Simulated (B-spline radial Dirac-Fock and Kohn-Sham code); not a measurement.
Nobelium (Z = 102). Method: a Dirac–Hartree–Slater potential of the neutral atom, no hole, surface-current nucleus (computed with a B-spline radial code).

A figure with this caption is to be made: «Internal conversion coefficients by shell for magnetic multipoles at a transition energy of 65.3 keV (K and L shells).» What will it show?

The shells shown sum to 34.4 (M1), 891 (M2), 28800 (M3), 639000 (M4), 1.03 × 10⁷ (M5). The largest bar is L1 for M1, L1 for M2, L3 for M3, L3 for M4, L3 for M5. The K shell is closed at this energy.

The result:

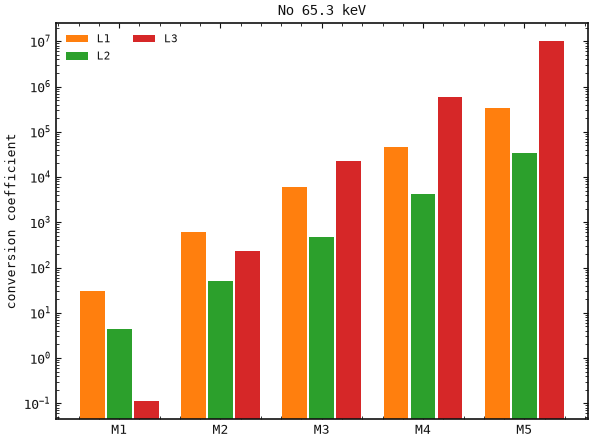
